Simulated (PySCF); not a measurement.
**Run report: SiCl$_{4}$, geometry relaxation**

SiCl$_{4}$, computed with PBE0-D3(BJ)/def2-SVP geometry optimisation, gas phase (PySCF 2.14.0).

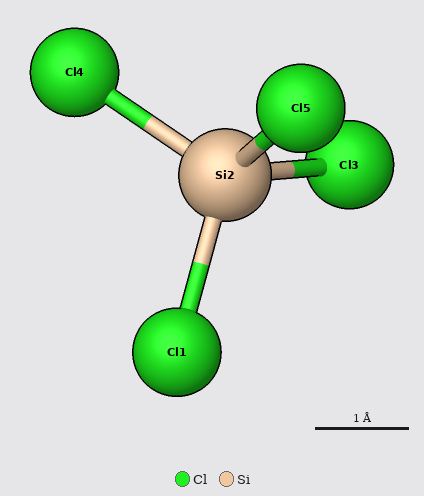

The structure as given in the input (ball-and-stick view, seen at a tilt; atoms are numbered from 1 in the order of the input). Bond lengths as drawn: Cl–Si 2.01 to 2.02 Å.

Results in brief:

```csv
quantity,value
outcome,converged
total energy,−2129.113138 hartree
dipole moment,0.00 D
point group,Td
hardware,"1 CPU thread, shared host"
wall time,23 s
peak memory,0.44 GiB
```

Input:
```
{"job": {"xc": "PBE0", "basis": "def2-SVP", "d3": "d3bj", "grid": 2, "kind": "geom", "shake": 0.01}, "charge": 0, "multiplicity": 1}
Cl    -0.484852     0.521094     1.875858
Si    -0.005674    -0.004521    -0.002177
Cl    -1.350398    -1.349096    -0.696975
Cl     0.028776     1.622298    -1.200433
Cl     1.837096    -0.826599     0.003022
```

The first line tells a small driver script what to run in PySCF; the rest is the geometry in Å.

Run as:
```bash
OMP_NUM_THREADS=1 python <driver script> task.json out
```

What the program printed:
```
step   0  E = -2129.11249128  max force = 0.010657
step   1  E = -2129.11306639  max force = 0.003427
step   2  E = -2129.11313096  max force = 0.001287
step   3  E = -2129.11313821  max force = 0.000210
optimisation converged
```

Trajectory as extended XYZ (Å, eV, eV/Å), 4 frames, from step=0 to step=3:
```
5
Properties=species:S:1:pos:R:3:forces:R:3 step=0 energy=-57936.10188
Cl   -0.4849    0.5211    1.8759   -0.1981   0.1908   0.5480
Si   -0.0057   -0.0045   -0.0022    0.0542  -0.1074  -0.2550
Cl   -1.3504   -1.3491   -0.6970   -0.1696  -0.1364  -0.0998
Cl    0.0288    1.6223   -1.2004   -0.0797   0.2824  -0.1831
Cl    1.8371   -0.8266    0.0030    0.3933  -0.2294  -0.0101
5
Properties=species:S:1:pos:R:3:forces:R:3 step=1 energy=-57936.11753
Cl   -0.5016    0.5340    1.9105    0.0636  -0.0720  -0.1762
Si    0.0110   -0.0030    0.0057   -0.0489   0.0590   0.1075
Cl   -1.3449   -1.3445   -0.7093    0.0465   0.0335   0.0248
Cl   -0.0003    1.6575   -1.1769    0.0349  -0.0858   0.0473
Cl    1.8664   -0.8486    0.0072   -0.0962   0.0653  -0.0033
5
Properties=species:S:1:pos:R:3:forces:R:3 step=2 energy=-57936.11929
Cl   -0.4992    0.5280    1.9083    0.0176  -0.0287  -0.0662
Si    0.0073   -0.0018    0.0064   -0.0216   0.0270   0.0525
Cl   -1.3443   -1.3445   -0.7087    0.0099   0.0119   0.0058
Cl    0.0054    1.6554   -1.1757    0.0086  -0.0251   0.0117
Cl    1.8614   -0.8417    0.0070   -0.0145   0.0149  -0.0038
5
Properties=species:S:1:pos:R:3:forces:R:3 step=3 energy=-57936.11948
Cl   -0.4995    0.5230    1.9073   -0.0009  -0.0047  -0.0038
Si    0.0063   -0.0012    0.0073   -0.0040   0.0048   0.0108
Cl   -1.3442   -1.3432   -0.7092   -0.0035  -0.0016  -0.0031
Cl    0.0074    1.6548   -1.1741   -0.0003   0.0037  -0.0020
Cl    1.8606   -0.8381    0.0060    0.0087  -0.0023  -0.0020
```

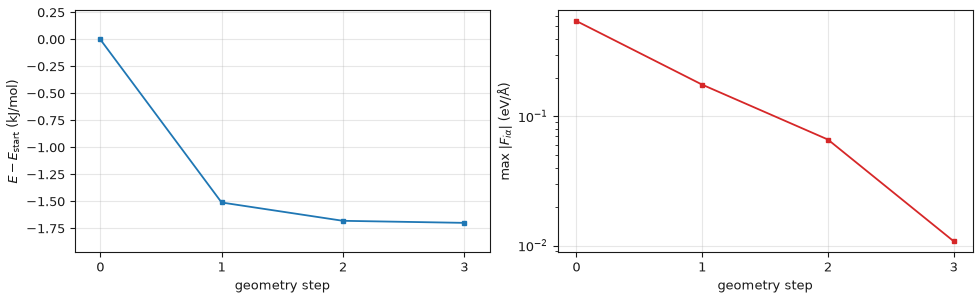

Progress of the relaxation, step by step (steps are counted from 0).

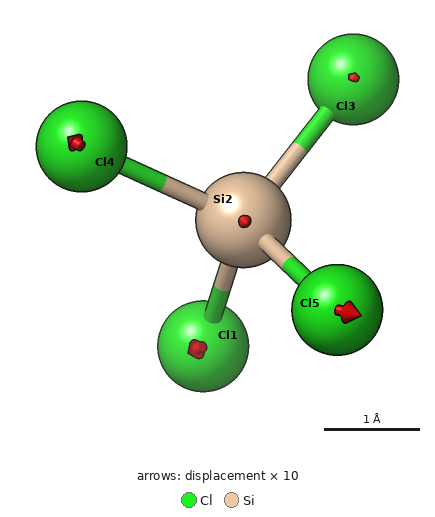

The starting structure with the displacements as red arrows, magnified 10 times (ball-and-stick view, seen at a tilt). The two geometries are laid on each other by the best rigid fit. The largest move after the best rigid fit is that of Cl5, 0.031 Å. By element the largest moves are Cl 0.031 Å, Si 0.011 Å. Distances before and after: Cl1–Si2 2.008 → 2.035 Å, Si2–Cl3 2.025 → 2.034 Å. The energy falls by 1.70 kJ/mol in 3 geometry steps. The largest force component goes from 0.55 to 0.011 eV/Å. (Atoms are counted from 1 in the order of the input.)

Hardware used: one thread of Arm Neoverse N1. The machine was shared with other jobs.
